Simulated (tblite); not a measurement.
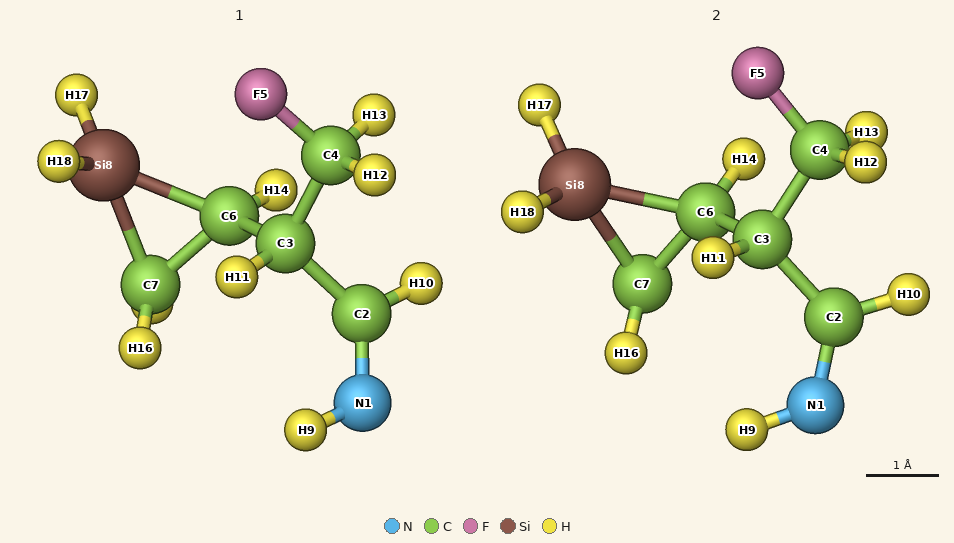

Two geometries of C₅H₁₀FNSi, drawn at one scale. One is the start of a relaxation, the other its converged end. Style: ball-and-stick. Shown at a tilt.

These are results of GFN2-xTB geometry optimisation, gas phase (tblite), not measurements. 

Q: Which of the two is the end point?

A: Structure 1 is the relaxed one. The atom that moves furthest after the best rigid fit is an H atom (0.73 Å). Largest moves by element: H 0.73 Å, F 0.59 Å, N 0.34 Å, Si 0.32 Å, C 0.28 Å. Among the contacts that change: C–H 1.118 → 1.086 Å, C–C 1.507 → 1.535 Å, C–Si 1.871 → 1.894 Å, C–F 1.398 → 1.375 Å. Among the angles between lasting bonds that change: Si–C–H 110.1° → 119.8°, C–C–C 114.4° → 107.6°, Si–C–H 112.4° → 118.6°. Among other motions, torsion angles change about C–C by about 30°, C–C by about 25°. Over 120 geometry steps the energy falls by 10.9 kcal/mol.

The GFN2-xTB geometry optimisation behind this (18 atoms in its input) took 1.4 s of wall time on one thread of Arm Neoverse N1, with a peak memory of 0.18 GiB. The host was shared, so the time is rough.
